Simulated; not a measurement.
# Run report: GeH3Cl2OF, molecular dynamics (part 1 of 3)

System: GeH3Cl2OF.
Method: RKS PBE/def2-mTZVP.

It belongs to a series of runs on one base structure; here: dynamics from the highest image of the converged band. Figures and captions count atoms from 1; the log counts them from 0 in places.

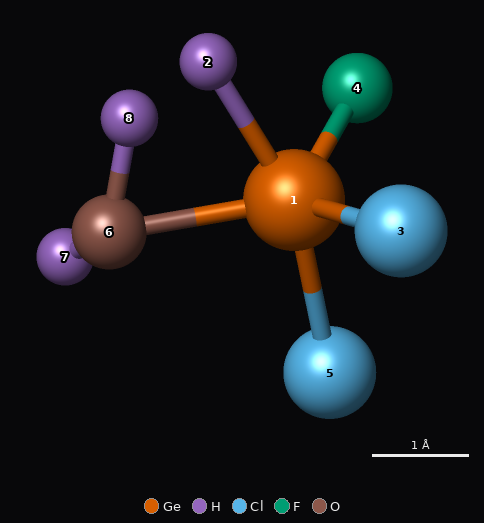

*The structure as given in the input (ball-and-stick view, seen at a tilt; atoms are numbered from 1 in the order of the input). Sticks mark near contacts.*

Bond lengths as drawn: Cl–Ge 2.16 to 2.19 Å, F–Ge 1.76 Å, Ge–H 1.84 Å, Ge–O 1.96 Å and H–O 0.98 to 1.24 Å.

Input
```yaml
crystal:
  periodic: [false, false, false]
  atoms:
    - { symbol: Ge, position_ang: [0.199822, -0.347505, -0.133432] }
    - { symbol: H, position_ang: [0.863821, 0.339521, 1.437261] }
    - { symbol: Cl, position_ang: [1.843356, 0.437703, -1.291302] }
    - { symbol: F, position_ang: [-1.152425, 0.739529, 0.153415] }
    - { symbol: Cl, position_ang: [-0.814408, -1.719998, -1.502792] }
    - { symbol: O, position_ang: [0.679552, -1.763749, 1.138554] }
    - { symbol: H, position_ang: [-0.031811, -2.401338, 1.370755] }
    - { symbol: H, position_ang: [0.809593, -0.667863, 1.711541] }
basis:
  gaussian: { orbitals: def2-mTZVP }
hamiltonian:
  xc: pbe
md:
  timestep: 0.5
  n_steps: 200
  ensemble: nve
  temperature: 100.0
  initial_velocities: maxwell_boltzmann
  seed: 7442
```

Launch command:
```bash
dft run input.yaml --threads 4 --pin off --max-ram 5120MiB --backend cpu --events-out ev --progress --plain --runs-dir out
```

Output
```
Engine: dft, aarch64-unknown-linux-gnu
Functional definition: PBE
  parameter kappa = 0.804
  parameter beta = 0.06672455060314922
  exchange = pbe_x(kappa = kappa, mu = beta*pi^2/3)
  correlation = pbe_c(beta = beta)
1228 factors; their error is unknown
mean field evaluation 1: about -86348.8041 eV, gradient 7.4e1 eV
mean field evaluation 2: about -86297.2722 eV, gradient 1.8e2 eV
mean field evaluation 4: about -86356.3516 eV, gradient 1.5e1 eV
mean field evaluation 8: about -86356.7550 eV, gradient 9.8e-2 eV
mean field evaluation 16: about -86356.7253 eV, gradient 1.1e-4 eV
mean field -86356.72534329 eV, -3173.5511216752 hartree, gradient 6.8e-5 eV, S^2 0.000000; 0 other end points of the search recorded, 0 dependent functions left out
the calculation of the forces begins
reference -86356.72538068 eV, -3173.5511230491 hartree; 43, 43 occupied and 89, 89 virtual orbitals, 1228 factors
md step     0: t =     0.00 fs  T =   100.0 K  F+E_penalty+E_count = -86356.72534329 eV  E_kin = 0.077556 eV  conserved = -86356.64778729 eV  (29 SCF iters)
these checks for a lower state are left out or cut short: starts, cluster_reference, orbital_swaps, neighbouring_geometries, increment
1228 factors; their error is unknown
mean field -86356.72098434 eV, -3173.5509614866 hartree, gradient 1.5e-5 eV, S^2 0.000000; 0 other end points of the search recorded, 0 dependent functions left out
the calculation of the forces begins
reference -86356.72102166 eV, -3173.5509628583 hartree; 43, 43 occupied and 89, 89 virtual orbitals, 1228 factors
md step     1: t =     0.50 fs  T =    94.5 K  F+E_penalty+E_count = -86356.72098434 eV  E_kin = 0.073268 eV  conserved = -86356.64771619 eV  (31 SCF iters)
[... from here on the SCF iterations and repeated set-up lines of each step are left out, up to the last step ...]
md step     2: t =     1.00 fs  T =    80.2 K  F+E_penalty+E_count = -86356.70962645 eV  E_kin = 0.062229 eV  conserved = -86356.64739784 eV  (31 SCF iters)
md step     3: t =     1.50 fs  T =    63.7 K  F+E_penalty+E_count = -86356.69636718 eV  E_kin = 0.049393 eV  conserved = -86356.64697439 eV  (32 SCF iters)
md step     4: t =     2.00 fs  T =    52.9 K  F+E_penalty+E_count = -86356.68775485 eV  E_kin = 0.041054 eV  conserved = -86356.64670094 eV  (32 SCF iters)
md step     5: t =     2.50 fs  T =    53.1 K  F+E_penalty+E_count = -86356.68795801 eV  E_kin = 0.041196 eV  conserved = -86356.64676174 eV  (32 SCF iters)
md step     6: t =     3.00 fs  T =    63.1 K  F+E_penalty+E_count = -86356.69605938 eV  E_kin = 0.048950 eV  conserved = -86356.64710921 eV  (32 SCF iters)
md step     7: t =     3.50 fs  T =    76.4 K  F+E_penalty+E_count = -86356.70674805 eV  E_kin = 0.059240 eV  conserved = -86356.64750820 eV  (32 SCF iters)
md step     8: t =     4.00 fs  T =    85.2 K  F+E_penalty+E_count = -86356.71379344 eV  E_kin = 0.066061 eV  conserved = -86356.64773220 eV  (32 SCF iters)
md step     9: t =     4.50 fs  T =    84.8 K  F+E_penalty+E_count = -86356.71349781 eV  E_kin = 0.065794 eV  conserved = -86356.64770374 eV  (32 SCF iters)
md step    10: t =     5.00 fs  T =    75.5 K  F+E_penalty+E_count = -86356.70601223 eV  E_kin = 0.058526 eV  conserved = -86356.64748660 eV  (32 SCF iters)
md step    11: t =     5.50 fs  T =    61.0 K  F+E_penalty+E_count = -86356.69449670 eV  E_kin = 0.047296 eV  conserved = -86356.64720085 eV  (32 SCF iters)
md step    12: t =     6.00 fs  T =    46.9 K  F+E_penalty+E_count = -86356.68331179 eV  E_kin = 0.036358 eV  conserved = -86356.64695392 eV  (32 SCF iters)
md step    13: t =     6.50 fs  T =    38.0 K  F+E_penalty+E_count = -86356.67631103 eV  E_kin = 0.029497 eV  conserved = -86356.64681426 eV  (32 SCF iters)
md step    14: t =     7.00 fs  T =    37.2 K  F+E_penalty+E_count = -86356.67570131 eV  E_kin = 0.028889 eV  conserved = -86356.64681261 eV  (26 SCF iters)
md step    15: t =     7.50 fs  T =    44.6 K  F+E_penalty+E_count = -86356.68150943 eV  E_kin = 0.034560 eV  conserved = -86356.64694926 eV  (32 SCF iters)
md step    16: t =     8.00 fs  T =    57.2 K  F+E_penalty+E_count = -86356.69157461 eV  E_kin = 0.044380 eV  conserved = -86356.64719480 eV  (32 SCF iters)
md step    17: t =     8.50 fs  T =    70.4 K  F+E_penalty+E_count = -86356.70205585 eV  E_kin = 0.054572 eV  conserved = -86356.64748402 eV  (32 SCF iters)
md step    18: t =     9.00 fs  T =    78.4 K  F+E_penalty+E_count = -86356.70852019 eV  E_kin = 0.060806 eV  conserved = -86356.64771383 eV  (30 SCF iters)
md step    19: t =     9.50 fs  T =    77.1 K  F+E_penalty+E_count = -86356.70759274 eV  E_kin = 0.059828 eV  conserved = -86356.64776461 eV  (31 SCF iters)
md step    20: t =    10.00 fs  T =    66.0 K  F+E_penalty+E_count = -86356.69876992 eV  E_kin = 0.051206 eV  conserved = -86356.64756416 eV  (31 SCF iters)
md step    21: t =    10.50 fs  T =    49.3 K  F+E_penalty+E_count = -86356.68540523 eV  E_kin = 0.038234 eV  conserved = -86356.64717073 eV  (31 SCF iters)
md step    22: t =    11.00 fs  T =    34.7 K  F+E_penalty+E_count = -86356.67367594 eV  E_kin = 0.026881 eV  conserved = -86356.64679501 eV  (32 SCF iters)
md step    23: t =    11.50 fs  T =    29.2 K  F+E_penalty+E_count = -86356.66934898 eV  E_kin = 0.022670 eV  conserved = -86356.64667865 eV  (25 SCF iters)
md step    24: t =    12.00 fs  T =    35.2 K  F+E_penalty+E_count = -86356.67419953 eV  E_kin = 0.027302 eV  conserved = -86356.64689803 eV  (32 SCF iters)
md step    25: t =    12.50 fs  T =    48.5 K  F+E_penalty+E_count = -86356.68489128 eV  E_kin = 0.037595 eV  conserved = -86356.64729591 eV  (32 SCF iters)
md step    26: t =    13.00 fs  T =    61.5 K  F+E_penalty+E_count = -86356.69528197 eV  E_kin = 0.047662 eV  conserved = -86356.64762042 eV  (31 SCF iters)
md step    27: t =    13.50 fs  T =    67.7 K  F+E_penalty+E_count = -86356.70019301 eV  E_kin = 0.052480 eV  conserved = -86356.64771293 eV  (31 SCF iters)
md step    28: t =    14.00 fs  T =    64.9 K  F+E_penalty+E_count = -86356.69790778 eV  E_kin = 0.050335 eV  conserved = -86356.64757292 eV  (31 SCF iters)
md step    29: t =    14.50 fs  T =    55.5 K  F+E_penalty+E_count = -86356.69033447 eV  E_kin = 0.043035 eV  conserved = -86356.64729978 eV  (31 SCF iters)
md step    30: t =    15.00 fs  T =    44.6 K  F+E_penalty+E_count = -86356.68157154 eV  E_kin = 0.034561 eV  conserved = -86356.64701072 eV  (32 SCF iters)
md step    31: t =    15.50 fs  T =    37.8 K  F+E_penalty+E_count = -86356.67609146 eV  E_kin = 0.029297 eV  conserved = -86356.64679421 eV  (31 SCF iters)
md step    32: t =    16.00 fs  T =    39.5 K  F+E_penalty+E_count = -86356.67730359 eV  E_kin = 0.030603 eV  conserved = -86356.64670030 eV  (31 SCF iters)
md step    33: t =    16.50 fs  T =    51.5 K  F+E_penalty+E_count = -86356.68670810 eV  E_kin = 0.039961 eV  conserved = -86356.64674695 eV  (32 SCF iters)
md step    34: t =    17.00 fs  T =    73.1 K  F+E_penalty+E_count = -86356.70359025 eV  E_kin = 0.056666 eV  conserved = -86356.64692420 eV  (32 SCF iters)
md step    35: t =    17.50 fs  T =   100.6 K  F+E_penalty+E_count = -86356.72520504 eV  E_kin = 0.078014 eV  conserved = -86356.64719066 eV  (32 SCF iters)
md step    36: t =    18.00 fs  T =   129.0 K  F+E_penalty+E_count = -86356.74749966 eV  E_kin = 0.100034 eV  conserved = -86356.64746607 eV  (32 SCF iters)
md step    37: t =    18.50 fs  T =   153.2 K  F+E_penalty+E_count = -86356.76644677 eV  E_kin = 0.118810 eV  conserved = -86356.64763649 eV  (32 SCF iters)
md step    38: t =    19.00 fs  T =   170.5 K  F+E_penalty+E_count = -86356.77984084 eV  E_kin = 0.132245 eV  conserved = -86356.64759577 eV  (31 SCF iters)
md step    39: t =    19.50 fs  T =   182.5 K  F+E_penalty+E_count = -86356.78887075 eV  E_kin = 0.141545 eV  conserved = -86356.64732577 eV  (31 SCF iters)
md step    40: t =    20.00 fs  T =   195.1 K  F+E_penalty+E_count = -86356.79825996 eV  E_kin = 0.151297 eV  conserved = -86356.64696343 eV  (30 SCF iters)
md step    41: t =    20.50 fs  T =   215.8 K  F+E_penalty+E_count = -86356.81409690 eV  E_kin = 0.167349 eV  conserved = -86356.64674813 eV  (31 SCF iters)
md step    42: t =    21.00 fs  T =   249.4 K  F+E_penalty+E_count = -86356.84024878 eV  E_kin = 0.193418 eV  conserved = -86356.64683100 eV  (31 SCF iters)
md step    43: t =    21.50 fs  T =   295.3 K  F+E_penalty+E_count = -86356.87612563 eV  E_kin = 0.229002 eV  conserved = -86356.64712354 eV  (31 SCF iters)
md step    44: t =    22.00 fs  T =   348.8 K  F+E_penalty+E_count = -86356.91789634 eV  E_kin = 0.270514 eV  conserved = -86356.64738205 eV  (31 SCF iters)
md step    45: t =    22.50 fs  T =   405.5 K  F+E_penalty+E_count = -86356.96195214 eV  E_kin = 0.314503 eV  conserved = -86356.64744897 eV  (31 SCF iters)
md step    46: t =    23.00 fs  T =   464.0 K  F+E_penalty+E_count = -86357.00722934 eV  E_kin = 0.359853 eV  conserved = -86356.64737594 eV  (32 SCF iters)
md step    47: t =    23.50 fs  T =   525.2 K  F+E_penalty+E_count = -86357.05461229 eV  E_kin = 0.407299 eV  conserved = -86356.64731372 eV  (33 SCF iters)
md step    48: t =    24.00 fs  T =   590.0 K  F+E_penalty+E_count = -86357.10487580 eV  E_kin = 0.457542 eV  conserved = -86356.64733370 eV  (32 SCF iters)
md step    49: t =    24.50 fs  T =   657.9 K  F+E_penalty+E_count = -86357.15764292 eV  E_kin = 0.510255 eV  conserved = -86356.64738784 eV  (31 SCF iters)
md step    50: t =    25.00 fs  T =   728.0 K  F+E_penalty+E_count = -86357.21201035 eV  E_kin = 0.564608 eV  conserved = -86356.64740268 eV  (33 SCF iters)
md step    51: t =    25.50 fs  T =   799.7 K  F+E_penalty+E_count = -86357.26758989 eV  E_kin = 0.620224 eV  conserved = -86356.64736572 eV  (33 SCF iters)
md step    52: t =    26.00 fs  T =   873.4 K  F+E_penalty+E_count = -86357.32472093 eV  E_kin = 0.677394 eV  conserved = -86356.64732695 eV  (32 SCF iters)
md step    53: t =    26.50 fs  T =   949.5 K  F+E_penalty+E_count = -86357.38377274 eV  E_kin = 0.736425 eV  conserved = -86356.64734767 eV  (33 SCF iters)
md step    54: t =    27.00 fs  T =  1027.4 K  F+E_penalty+E_count = -86357.44425616 eV  E_kin = 0.796803 eV  conserved = -86356.64745276 eV  (32 SCF iters)
md step    55: t =    27.50 fs  T =  1104.8 K  F+E_penalty+E_count = -86357.50447423 eV  E_kin = 0.856864 eV  conserved = -86356.64761007 eV  (32 SCF iters)
md step    56: t =    28.00 fs  T =  1178.8 K  F+E_penalty+E_count = -86357.56201326 eV  E_kin = 0.914263 eV  conserved = -86356.64774981 eV  (32 SCF iters)
md step    57: t =    28.50 fs  T =  1246.8 K  F+E_penalty+E_count = -86357.61478606 eV  E_kin = 0.966971 eV  conserved = -86356.64781487 eV  (31 SCF iters)
md step    58: t =    29.00 fs  T =  1307.5 K  F+E_penalty+E_count = -86357.66187955 eV  E_kin = 1.014072 eV  conserved = -86356.64780750 eV  (31 SCF iters)
md step    59: t =    29.50 fs  T =  1361.4 K  F+E_penalty+E_count = -86357.70357764 eV  E_kin = 1.055810 eV  conserved = -86356.64776774 eV  (30 SCF iters)
md step    60: t =    30.00 fs  T =  1409.5 K  F+E_penalty+E_count = -86357.74088052 eV  E_kin = 1.093188 eV  conserved = -86356.64769299 eV  (30 SCF iters)
md step    61: t =    30.50 fs  T =  1454.4 K  F+E_penalty+E_count = -86357.77550438 eV  E_kin = 1.127953 eV  conserved = -86356.64755105 eV  (31 SCF iters)
md step    62: t =    31.00 fs  T =  1499.1 K  F+E_penalty+E_count = -86357.81004821 eV  E_kin = 1.162617 eV  conserved = -86356.64743101 eV  (32 SCF iters)
md step    63: t =    31.50 fs  T =  1545.8 K  F+E_penalty+E_count = -86357.84640526 eV  E_kin = 1.198858 eV  conserved = -86356.64754735 eV  (32 SCF iters)
md step    64: t =    32.00 fs  T =  1592.1 K  F+E_penalty+E_count = -86357.88272006 eV  E_kin = 1.234783 eV  conserved = -86356.64793702 eV  (32 SCF iters)
md step    65: t =    32.50 fs  T =  1630.7 K  F+E_penalty+E_count = -86357.91304695 eV  E_kin = 1.264738 eV  conserved = -86356.64830896 eV  (31 SCF iters)
md step    66: t =    33.00 fs  T =  1654.6 K  F+E_penalty+E_count = -86357.93162044 eV  E_kin = 1.283277 eV  conserved = -86356.64834383 eV  (31 SCF iters)
md step    67: t =    33.50 fs  T =  1662.8 K  F+E_penalty+E_count = -86357.93761643 eV  E_kin = 1.289614 eV  conserved = -86356.64800212 eV  (32 SCF iters)
md step    68: t =    34.00 fs  T =  1661.3 K  F+E_penalty+E_count = -86357.93595717 eV  E_kin = 1.288467 eV  conserved = -86356.64749046 eV  (31 SCF iters)
md step    69: t =    34.50 fs  T =  1659.8 K  F+E_penalty+E_count = -86357.93435293 eV  E_kin = 1.287291 eV  conserved = -86356.64706144 eV  (31 SCF iters)
md step    70: t =    35.00 fs  T =  1666.5 K  F+E_penalty+E_count = -86357.93939257 eV  E_kin = 1.292504 eV  conserved = -86356.64688864 eV  (32 SCF iters)
md step    71: t =    35.50 fs  T =  1684.8 K  F+E_penalty+E_count = -86357.95372793 eV  E_kin = 1.306690 eV  conserved = -86356.64703797 eV  (32 SCF iters)
md step    72: t =    36.00 fs  T =  1711.7 K  F+E_penalty+E_count = -86357.97497024 eV  E_kin = 1.327498 eV  conserved = -86356.64747214 eV  (31 SCF iters)
md step    73: t =    36.50 fs  T =  1738.4 K  F+E_penalty+E_count = -86357.99630815 eV  E_kin = 1.348259 eV  conserved = -86356.64804952 eV  (31 SCF iters)
md step    74: t =    37.00 fs  T =  1754.0 K  F+E_penalty+E_count = -86358.00886389 eV  E_kin = 1.360343 eV  conserved = -86356.64852084 eV  (32 SCF iters)
md step    75: t =    37.50 fs  T =  1749.9 K  F+E_penalty+E_count = -86358.00570757 eV  E_kin = 1.357128 eV  conserved = -86356.64857950 eV  (31 SCF iters)
md step    76: t =    38.00 fs  T =  1725.8 K  F+E_penalty+E_count = -86357.98653473 eV  E_kin = 1.338498 eV  conserved = -86356.64803714 eV  (31 SCF iters)
md step    77: t =    38.50 fs  T =  1693.1 K  F+E_penalty+E_count = -86357.96019633 eV  E_kin = 1.313109 eV  conserved = -86356.64708760 eV  (31 SCF iters)
md step    78: t =    39.00 fs  T =  1669.7 K  F+E_penalty+E_count = -86357.94134951 eV  E_kin = 1.294991 eV  conserved = -86356.64635854 eV  (31 SCF iters)
md step    79: t =    39.50 fs  T =  1669.2 K  F+E_penalty+E_count = -86357.94099197 eV  E_kin = 1.294552 eV  conserved = -86356.64644001 eV  (32 SCF iters)
md step    80: t =    40.00 fs  T =  1689.9 K  F+E_penalty+E_count = -86357.95791888 eV  E_kin = 1.310651 eV  conserved = -86356.64726753 eV  (31 SCF iters)
md step    81: t =    40.50 fs  T =  1716.8 K  F+E_penalty+E_count = -86357.97967025 eV  E_kin = 1.331485 eV  conserved = -86356.64818494 eV  (31 SCF iters)
md step    82: t =    41.00 fs  T =  1732.3 K  F+E_penalty+E_count = -86357.99208868 eV  E_kin = 1.343484 eV  conserved = -86356.64860517 eV  (31 SCF iters)
md step    83: t =    41.50 fs  T =  1727.6 K  F+E_penalty+E_count = -86357.98825446 eV  E_kin = 1.339841 eV  conserved = -86356.64841390 eV  (31 SCF iters)
md step    84: t =    42.00 fs  T =  1705.6 K  F+E_penalty+E_count = -86357.97065744 eV  E_kin = 1.322808 eV  conserved = -86356.64784984 eV  (31 SCF iters)
md step    85: t =    42.50 fs  T =  1677.0 K  F+E_penalty+E_count = -86357.94784569 eV  E_kin = 1.300616 eV  conserved = -86356.64722991 eV  (32 SCF iters)
md step    86: t =    43.00 fs  T =  1653.9 K  F+E_penalty+E_count = -86357.92952378 eV  E_kin = 1.282732 eV  conserved = -86356.64679214 eV  (31 SCF iters)
md step    87: t =    43.50 fs  T =  1645.3 K  F+E_penalty+E_count = -86357.92267336 eV  E_kin = 1.276011 eV  conserved = -86356.64666272 eV  (31 SCF iters)
md step    88: t =    44.00 fs  T =  1653.7 K  F+E_penalty+E_count = -86357.92942852 eV  E_kin = 1.282564 eV  conserved = -86356.64686404 eV  (31 SCF iters)
md step    89: t =    44.50 fs  T =  1675.4 K  F+E_penalty+E_count = -86357.94669307 eV  E_kin = 1.299378 eV  conserved = -86356.64731532 eV  (31 SCF iters)
```

The PBE/def2-mTZVP dynamics run behind this (8 atoms in its input) needed 5.5 min of wall time on 4 threads of Arm Neoverse V1, with a peak memory of 0.2 GiB. The host was shared with other jobs. The program was a development build.
